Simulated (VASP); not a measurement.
# How a change of volume changes InP (F-43m)

Wanted: the response of InP to a change of volume, as a table, with a fit that predicts a row left out.

Main program and level: VASP 6.6.1; LDA; plane waves and PAW (In_d, P), in the first sound run; inputs show where later runs differ.

**1. Set-up**

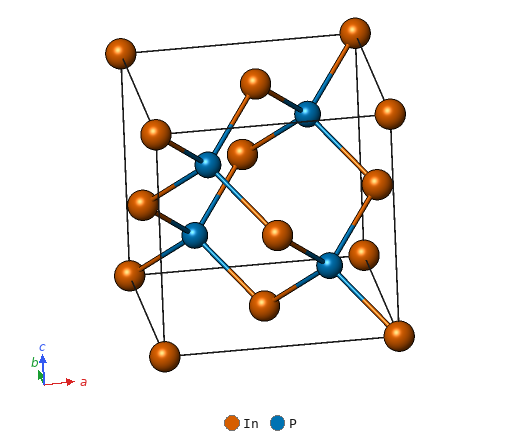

The cell as given, slightly off an axis (indium orange, phosphorus blue). This picture shows the conventional cell, with its axes. Bonds to atoms that aren't drawn are left out. Some periodic images of atoms are drawn too.

**2. Relax the crystal, LDA**

The series starts from the cell that this level prefers, so that zero strain is near zero stress.

This step took 2 runs in a row; the last is shown.

Level: LDA; plane waves and PAW (In_d, P).

INCAR

```
SYSTEM = InP
PREC = Accurate
ENCUT = 450
EDIFF = 1E-07
NELM = 120
ISMEAR = 0
SIGMA = 0.02
LREAL = .FALSE.
ALGO = Normal
GGA = CA
NBANDS = 15
LASPH = .TRUE.
LORBIT = 11
LWAVE = .FALSE.
LCHARG = .FALSE.
KPAR = 16
IBRION = 2
NSW = 40
ISIF = 3
EDIFFG = -0.005
POTIM = 0.4
```

POSCAR

```
InP
1.0
    0.0000000000      2.9143007957      2.9143007957
    2.9143007957      0.0000000000      2.9143007957
    2.9143007957      2.9143007957      0.0000000000
In P
1 1
Direct
    0.0000000000      0.0000000000      0.0000000000
    0.2500000000      0.2500000000      0.2500000000
```

KPOINTS

```
Automatic mesh
0
Gamma
9 9 9
0 0 0
```

The projector-augmented-wave data sets are In_d and P (LDA family, release 64).

Command:

```
> mpirun -np 16 vasp_std
```

Output:

```text
[banner, memory and clock lines left out]
running   16 mpi-ranks, on    1 nodes
[...]
|                                                                             |
|           W    W    AA    RRRRR   N    N  II  N    N   GGGG   !!!           |
|           W    W   A  A   R    R  NN   N  II  NN   N  G    G  !!!           |
|           W    W  A    A  R    R  N N  N  II  N N  N  G       !!!           |
|           W WW W  AAAAAA  RRRRR   N  N N  II  N  N N  G  GGG   !            |
|           WW  WW  A    A  R   R   N   NN  II  N   NN  G    G                |
|           W    W  A    A  R    R  N    N  II  N    N   GGGG   !!!           |
|                                                                             |
|     For optimal performance we recommend to set                             |
|       NCORE = 2 up to number-of-cores-per-socket                            |
|     NCORE specifies how many cores store one orbital (NPAR=cpu/NCORE).      |
|     This setting can greatly improve the performance of VASP for DFT.       |
[...]
|     Unfortunately you need to use the default for GW and RPA                |
|     calculations (for HF NCORE is supported but not extensively tested      |
|     yet).                                                                   |
|                                                                             |

 LDA part: xc-table for (Slater(with rela. corr.)+CA(PZ))
 , standard interpolation
 POSCAR, INCAR and KPOINTS ok, starting setup
[...]
entering main loop
       N       E                     dE             d eps       ncg     rms          rms(c)
DAV:   1     0.105700730418E+03    0.10570E+03   -0.77610E+03  1050   0.123E+03
DAV:   2    -0.282393452330E+01   -0.10852E+03   -0.10462E+03  1134   0.290E+02
DAV:   3    -0.992338063219E+01   -0.70994E+01   -0.70669E+01  1421   0.768E+01
DAV:   4    -0.101084350261E+02   -0.18505E+00   -0.18500E+00  1282   0.134E+01
[...]
DAV:  11    -0.967374252881E+01   -0.35849E-05   -0.30430E-05  1617   0.873E-02    0.675E-02
DAV:  12    -0.967374019587E+01    0.23329E-05   -0.51618E-06  1337   0.205E-02    0.122E-02
DAV:  13    -0.967374017367E+01    0.22197E-07   -0.42627E-07  1302   0.357E-03
   1 F= -.96737402E+01 E0= -.96737402E+01  d E =-.967374E+01
[...]
reached required accuracy - stopping structural energy minimisation
```

Run time: 4.2 s. Hardware: 16 MPI ranks of AMD EPYC 7R43, shared host; peak memory 2 GiB; 56 s of CPU time.

The logs omit lines about the potential files and the build; timing stands in the text.

Parts of OUTCAR (step 2):

```text
  Total       -0.0042519     -0.0042519     -0.0042519      0.0000000      0.0000000      0.0000000
  in kB       -0.1376135     -0.1376135     -0.1376135      0.0000000      0.0000000      0.0000000
  external PRESSURE =      -0.1376135 kB  Pullay stress =       0.0000000 kB

 POSITION                                       TOTAL-FORCE (eV/Angst)
 -----------------------------------------------------------------------------------
      0.00000      0.00000      0.00000        -0.000000     -0.000000     -0.000000
      1.45715      1.45715      1.45715         0.000000      0.000000      0.000000
 -----------------------------------------------------------------------------------
    total drift:                               -0.000000     -0.000000     -0.000000

  FREE ENERGIE OF THE ION-ELECTRON SYSTEM (eV)
  ---------------------------------------------------
  free  energy   TOTEN  =        -9.6737401737 eV

  energy  without entropy=       -9.6737401737  energy(sigma->0) =       -9.67374017

 reached required accuracy - stopping structural energy minimisation

[... 3 further parts left out ...]
[key lines of the parts left out:]
E-fermi :   5.2894
```

This run gave:

* energy(sigma→0) of the program: -9.6737 eV
* stress, compression positive: xx, yy, zz -0.01, -0.01, -0.01 GPa
* volume: 49.503 Å³
* ionic steps: 1

**3. Relax at fixed volume, LDA**

One member in full: the volume is scaled by 1.03, and the cell is held.

Level: LDA; plane waves and PAW (In_d, P).

Edit INCAR of step 2 so:

```diff
@@ -15,7 +15,8 @@
 LCHARG = .FALSE.
-KPAR = 16
+KPAR = 4
 IBRION = 2
 NSW = 40
-ISIF = 3
-EDIFFG = -0.005
+ISIF = 2
+EDIFFG = -0.004
 POTIM = 0.4
+MAXMIX = 40
```

POSCAR

```
InP
1.0
    0.0000000000      2.9431571357      2.9431571357
    2.9431571357      0.0000000000      2.9431571357
    2.9431571357      2.9431571357      0.0000000000
In P
1 1
Direct
    0.0000000000      0.0000000000      0.0000000000
    0.2500000000      0.2500000000      0.2500000000
```

KPOINTS is that of step 2.

Command:

```
> mpirun -np 4 vasp_std
```

Output:

```text
[banner, memory and clock lines left out]
running    4 mpi-ranks, on    1 nodes
[...]
LDA part: xc-table for (Slater(with rela. corr.)+CA(PZ))
 , standard interpolation
 POSCAR, INCAR and KPOINTS ok, starting setup
[...]
entering main loop
       N       E                     dE             d eps       ncg     rms          rms(c)
DAV:   1     0.106870850572E+03    0.10687E+03   -0.78116E+03  1050   0.120E+03
DAV:   2    -0.294934178887E+01   -0.10982E+03   -0.10570E+03  1148   0.286E+02
DAV:   3    -0.989634280694E+01   -0.69470E+01   -0.69122E+01  1316   0.754E+01
DAV:   4    -0.100826944167E+02   -0.18635E+00   -0.18628E+00  1389   0.138E+01
[...]
DAV:  11    -0.966451093326E+01   -0.46231E-05   -0.24571E-05  1666   0.755E-02    0.558E-02
DAV:  12    -0.966450870591E+01    0.22273E-05   -0.47106E-06  1337   0.217E-02    0.108E-02
DAV:  13    -0.966450868254E+01    0.23373E-07   -0.35827E-07  1323   0.336E-03
   1 F= -.96645087E+01 E0= -.96645087E+01  d E =-.966451E+01
[...]
reached required accuracy - stopping structural energy minimisation
```

Wall time 7.8 s (4 MPI ranks); peak memory 0.48 GiB; 29 s of CPU time.

From OUTCAR (step 3):

```text
  Total       -0.6297926     -0.6297926     -0.6297926      0.0000000      0.0000000      0.0000000
  in kB      -19.7896347    -19.7896347    -19.7896347      0.0000000      0.0000000      0.0000000
  external PRESSURE =     -19.7896347 kB  Pullay stress =       0.0000000 kB

 POSITION                                       TOTAL-FORCE (eV/Angst)
 -----------------------------------------------------------------------------------
      0.00000      0.00000      0.00000         0.000000      0.000000      0.000000
      1.47158      1.47158      1.47158        -0.000000     -0.000000     -0.000000
 -----------------------------------------------------------------------------------
    total drift:                                0.000000      0.000000     -0.000000

  FREE ENERGIE OF THE ION-ELECTRON SYSTEM (eV)
  ---------------------------------------------------
  free  energy   TOTEN  =        -9.6645086825 eV

  energy  without entropy=       -9.6645086825  energy(sigma->0) =       -9.66450868

[... 2 parts as in an earlier step ...]

[... 2 further parts left out ...]
[key lines of the parts left out:]
E-fermi :   5.0221
```

Read from the output:

| Property | Result |
| --- | --- |
| energy(sigma→0) of the program | -9.6645 eV |
| stress, compression positive | xx, yy, zz -1.98, -1.98, -1.98 GPa |
| ionic steps | 1 |

**4. Band edges, TB-mBJ with spin-orbit coupling**

Short lines in KPOINTS_OPT sample the zone centre along and across the axis, for masses, and the other valleys.

Level: TB-mBJ, spin-orbit coupling; plane waves and PAW (In_d, P).

INCAR

```
SYSTEM = InP
PREC = Accurate
ENCUT = 450
EDIFF = 1E-06
NELM = 150
ISMEAR = 0
SIGMA = 0.02
LREAL = .FALSE.
ALGO = Normal
METAGGA = MBJ
LASPH = .TRUE.
LNONCOLLINEAR = .TRUE.
MAGMOM = 0 0 0 0 0 0
NBANDS = 28
GGA_COMPAT = .FALSE.
LSORBIT = .TRUE.
LWAVE = .FALSE.
LCHARG = .FALSE.
KPAR = 4
```

POSCAR is that of step 3.

KPOINTS

```
Automatic mesh
0
Gamma
7 7 7
0 0 0
```

KPOINTS_OPT

```
Line mode
6
Line-mode
Reciprocal
  0.00000000   0.00000000   0.00000000
  0.02342090   0.02342090   0.00000000

  0.00000000   0.00000000   0.00000000
  0.00000000  -0.02342090  -0.02342090

  0.31000000   0.31000000   0.00000000
  0.50000000   0.50000000   0.00000000

  0.00000000   0.31000000   0.31000000
  0.00000000   0.50000000   0.50000000

  0.45000000   0.45000000   0.45000000
  0.50000000   0.50000000   0.50000000

  0.45000000   0.00000000   0.00000000
  0.50000000   0.00000000   0.00000000

  0.42500000   0.42500000   0.00000000
  0.42500000   0.44842090   0.02342090

  0.50000000   0.50000000   0.50000000
  0.48343892   0.51656108   0.50000000
```

Command:

```
> mpirun -np 4 vasp_ncl
```

Output:

```text
[banner, memory and clock lines left out]
running    4 mpi-ranks, on    1 nodes
[...]
|                                                                             |
|               ----> ADVICE to this user running VASP <----                  |
|                                                                             |
|     You enforced a specific xc type in the INCAR file but a different       |
|     [... a line on the potential file left out ...]
|     I HOPE YOU KNOW WHAT YOU ARE DOING!                                     |
|                                                                             |

 LDA part: xc-table for (None), standard interpolation
 POSCAR, INCAR and KPOINTS ok, starting setup
[...]
entering main loop
       N       E                     dE             d eps       ncg     rms          rms(c)
DAV:   1     0.722230108451E+02    0.72223E+02   -0.73409E+03  1680   0.131E+03
DAV:   2    -0.677669205577E+02   -0.13999E+03   -0.13430E+03  1688   0.343E+02
DAV:   3    -0.821279816126E+02   -0.14361E+02   -0.14158E+02  2072   0.125E+02
DAV:   4    -0.827218604995E+02   -0.59388E+00   -0.59233E+00  2092   0.256E+01
[...]
DAV:  38    -0.809131193790E+02    0.60587E-05   -0.12466E-09   912   0.280E-04    0.471E-03
DAV:  39    -0.809131223293E+02   -0.29503E-05   -0.90049E-10   912   0.262E-04    0.471E-03
DAV:  40    -0.809131223407E+02   -0.11402E-07   -0.66487E-10   912   0.196E-04
   1 F= -.80913122E+02 E0= -.80913122E+02  d E =-.421219E-14  mag=     0.0000     0.0000     0.0000
 Start KPOINTS_OPT (optional k-point list driver)
k-point batch [1-30\48]
       N       E                     dE             ncg
DAV:   1     0.220862423333E+04   -0.62563E+04     1680
DAV:   2    -0.199839246971E+04   -0.42070E+04     1724
DAV:   3    -0.250217320398E+04   -0.50378E+03     2104
DAV:   4    -0.252440637778E+04   -0.22233E+02     2040
DAV:   5    -0.252603301450E+04   -0.16266E+01     3228
DAV:   6    -0.252604535974E+04   -0.12345E-01     2368
DAV:   7    -0.252604590813E+04   -0.54839E-03     2972
DAV:   8    -0.252604592639E+04   -0.18261E-04     2528
DAV:   9    -0.252604592723E+04   -0.84228E-06     1504
k-point batch [31-48\48]
       N       E                     dE             ncg
DAV:   1     0.678590270726E+04   -0.76738E+04     1008
DAV:   2     0.428382554790E+04   -0.25021E+04     1028
DAV:   3     0.400916526573E+04   -0.27466E+03     1232
DAV:   4     0.399808438822E+04   -0.11081E+02     1248
[...]
DAV:   8     0.399714162482E+04   -0.16300E-04     1388
DAV:   9     0.399714162348E+04   -0.13378E-05      932
DAV:  10     0.399714162329E+04   -0.19177E-06      816
```

Elapsed: 2.9 min, on 4 MPI ranks; peak memory 1.3 GiB.

OUTCAR, selected parts (step 4):

```text
  LATTYP: Found a face centered cubic cell.
 ALAT       =     5.8863142714

 Subroutine GETGRP returns: Found 24 space group operations
 (whereof 24 operations were pure point group operations)

The static configuration has the point symmetry T_d .

 Found     30 irreducible k-points:

   k-points           NKPTS =     30   k-points in BZ     NKDIM =     30   number of bands    NBANDS=     28

   dimension x,y,z NGX =    30 NGY =   30 NGZ =   30
   dimension x,y,z NGXF=    60 NGYF=   60 NGZF=   60

   ENCUT  =  450.0 eV  33.07 Ry    5.75 a.u.   7.20  7.20  7.20*2*pi/ulx,y,z

   NELECT =      18.0000    total number of electrons

 E-fermi :   5.1255

 k-point     1 :       0.0000    0.0000    0.0000
  band No.  band energies     occupation
    ...
     14       4.9416      1.00000
     15       5.0286      1.00000
     16       5.0286      1.00000
     17       5.0286      1.00000
     18       5.0286      1.00000
     19       6.5934      0.00000
     20       6.5934      0.00000
     21       9.4441      0.00000
     22       9.4441      0.00000
     23       9.8739      0.00000
    ...

 k-point     2 :       0.1429    0.0000    0.0000
  band No.  band energies     occupation
    ...
     14       3.4632      1.00000
     15       4.7601      1.00000
     16       4.7601      1.00000
     17       4.8231      1.00000
     18       4.8345      1.00000
     19       7.4555      0.00000
     20       7.4555      0.00000
     21       9.7764      0.00000
     22       9.7764      0.00000
     23      10.0841      0.00000
    ...

  Total      -70.4568732    -70.4568732    -70.4568732     -0.0000000      0.0000000     -0.0000000
  in kB    -2213.9285631  -2213.9285631  -2213.9285631     -0.0000000      0.0000000     -0.0000000
  external PRESSURE =   -2213.9285631 kB  Pullay stress =       0.0000000 kB

 POSITION                                       TOTAL-FORCE (eV/Angst)
 -----------------------------------------------------------------------------------
      0.00000      0.00000      0.00000        -0.000000     -0.000000     -0.000000
      1.47158      1.47158      1.47158         0.000000      0.000000      0.000000
 -----------------------------------------------------------------------------------
    total drift:                               -0.000000     -0.000000     -0.000000

  FREE ENERGIE OF THE ION-ELECTRON SYSTEM (eV)
  ---------------------------------------------------
  free  energy   TOTEN  =       -80.9131223407 eV

  energy  without entropy=      -80.9131223407  energy(sigma->0) =      -80.91312234

 Spin-Orbit-Coupling matrix elements
 Ion:    1  E_soc:     -0.0673399
 Ion:    2  E_soc:     -0.0011096

[... 1 part as in an earlier step ...]

[... 7 further parts left out ...]
```

**5. Band edges, r2SCAN**

Short lines in KPOINTS_OPT sample the zone centre along and across the axis, for masses, and the other valleys.

Level: r2SCAN; plane waves and PAW (In_d, P).

INCAR

```
SYSTEM = InP
PREC = Accurate
ENCUT = 450
EDIFF = 1E-06
NELM = 100
ISMEAR = 0
SIGMA = 0.02
LREAL = .FALSE.
ALGO = Normal
METAGGA = R2SCAN
LASPH = .TRUE.
NBANDS = 14
LWAVE = .FALSE.
LCHARG = .FALSE.
KPAR = 4
```

POSCAR is that of step 4.

KPOINTS is that of step 4.

KPOINTS_OPT is that of step 4.

Command:

```
> mpirun -np 4 vasp_std
```

Output:

```text
[banner, memory and clock lines left out]
running    4 mpi-ranks, on    1 nodes
[...]
[... a notice as in an earlier step ...]

 LDA part: xc-table for (None), standard interpolation
 POSCAR, INCAR and KPOINTS ok, starting setup
[...]
entering main loop
       N       E                     dE             d eps       ncg     rms          rms(c)
DAV:   1    -0.304584469207E+03   -0.30458E+03   -0.81332E+03   560   0.131E+03
DAV:   2    -0.415114088148E+03   -0.11053E+03   -0.10721E+03   578   0.299E+02
DAV:   3    -0.422545176292E+03   -0.74311E+01   -0.73877E+01   746   0.844E+01
DAV:   4    -0.422735975438E+03   -0.19080E+00   -0.19071E+00   668   0.147E+01
[...]
DAV:  11    -0.419183712644E+03   -0.18545E-04   -0.18262E-05   754   0.342E-02    0.196E-01
DAV:  12    -0.419183709985E+03    0.26589E-05   -0.10170E-04   680   0.180E-01    0.143E-01
DAV:  13    -0.419183710542E+03   -0.55729E-06   -0.26944E-06   650   0.164E-02
   1 F= -.41918371E+03 E0= -.41918371E+03  d E =-.400740E-22
 Start KPOINTS_OPT (optional k-point list driver)
k-point batch [1-20\48]
       N       E                     dE             ncg
DAV:   1     0.673479223473E+03   -0.36839E+04      566
DAV:   2    -0.157437992404E+04   -0.22479E+04      590
DAV:   3    -0.173737351544E+04   -0.16299E+03      740
DAV:   4    -0.174176851167E+04   -0.43950E+01      678
DAV:   5    -0.174198090862E+04   -0.21240E+00      878
DAV:   6    -0.174198367031E+04   -0.27617E-02      702
DAV:   7    -0.174198382330E+04   -0.15299E-03      890
DAV:   8    -0.174198382523E+04   -0.19270E-05      540
DAV:   9    -0.174198382539E+04   -0.16300E-06      568
[...]
k-point batch [41-48\48]
       N       E                     dE             ncg
DAV:   1     0.648470797648E+04   -0.37018E+04      224
DAV:   2     0.560975261570E+04   -0.87496E+03      248
DAV:   4     0.555036470726E+04   -0.16353E+01      294
DAV:   5     0.555027517924E+04   -0.89528E-01      330
DAV:   6     0.555027271406E+04   -0.24652E-02      314
DAV:   7     0.555027261065E+04   -0.10340E-03      326
DAV:   8     0.555027260918E+04   -0.14778E-05      258
DAV:   9     0.555027260913E+04   -0.49567E-07      226
```

Elapsed: 37 s, on 4 MPI ranks; peak memory 0.56 GiB.

From OUTCAR (step 5):

```text
  Total        0.1729030      0.1729030      0.1729030      0.0000000      0.0000000      0.0000000
  in kB        5.4330392      5.4330392      5.4330392      0.0000000      0.0000000      0.0000000
  external PRESSURE =       5.4330392 kB  Pullay stress =       0.0000000 kB

 POSITION                                       TOTAL-FORCE (eV/Angst)
 -----------------------------------------------------------------------------------
      0.00000      0.00000      0.00000        -0.000000      0.000000      0.000000
      1.47158      1.47158      1.47158         0.000000     -0.000000     -0.000000
 -----------------------------------------------------------------------------------
    total drift:                               -0.000002     -0.000002     -0.000002

  FREE ENERGIE OF THE ION-ELECTRON SYSTEM (eV)
  ---------------------------------------------------
  free  energy   TOTEN  =      -419.1837105421 eV

  energy  without entropy=     -419.1837105421  energy(sigma->0) =     -419.18371054

[... 1 part as in an earlier step ...]

[... 2 further parts left out ...]
[key lines of the parts left out:]
E-fermi :   5.0529
```

Read from the output:

```
energy(sigma→0) of the program : -419.1837 eV
stress, compression positive   : xx, yy, zz 0.54, 0.54, 0.54 GPa
```

The run ends at a pressure of 0.54 GPa.

(Part 1 of 2 ends here.)

[Lines on the potential files, build, host, timing and source positions are cut from VASP's logs without a mark.]

[Logs are printed without paths, hosts, clocks, repeated set-up lines and the standing remarks that a program may print on its own settings, such as how far it seeks lower states.]

[Hosts, paths, dates, database ids (printed as entryN), source tags and the programs' standing remarks are cut or masked in the printed files.]

[In band tables of VASP the shares of atoms and orbitals are scaled to a sum of 1 inside the atoms' spheres.]
